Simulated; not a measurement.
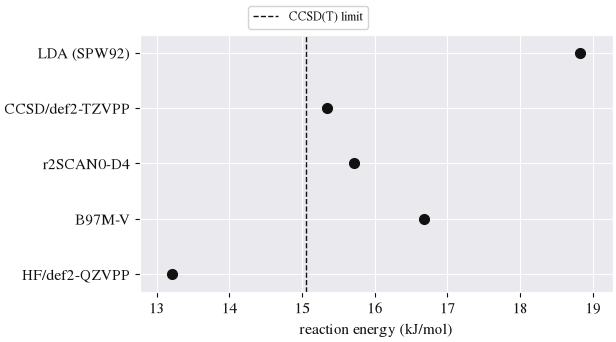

Electronic reaction energy of B₂H₃OF (BOBF) + BSi₂NH₈ (BN([SiH3])[SiH3]) → BSi₂NH₇F (FBN([SiH3])[SiH3]) + B₂H₄O (BOB) (SMILES in brackets) at several levels (functionals in def2-TZVPP unless a basis is named), isolated molecules at PBE0-D4 triple-zeta geometries, minima by their frequencies, no zero-point or thermal terms. The line is frozen-core CCSD(T) at the basis limit (MP2 extrapolated from triple and quadruple zeta, plus CCSD(T) less MP2 in a smaller set). The distance of CCSD/def2-TZVPP to the limit includes basis error.

Which level comes closest to the line (CCSD(T) limit), and which misses most?

Answer. Closest CCSD/def2-TZVPP (15.3 kJ/mol), against 15.1 kJ/mol; farthest LDA (SPW92) (18.8 kJ/mol).

What range do the values span, the line included?

Answer. From 13.2 kJ/mol (HF/def2-QZVPP) to 18.8 kJ/mol (LDA (SPW92)).

Note: one conformer of each flexible molecule.
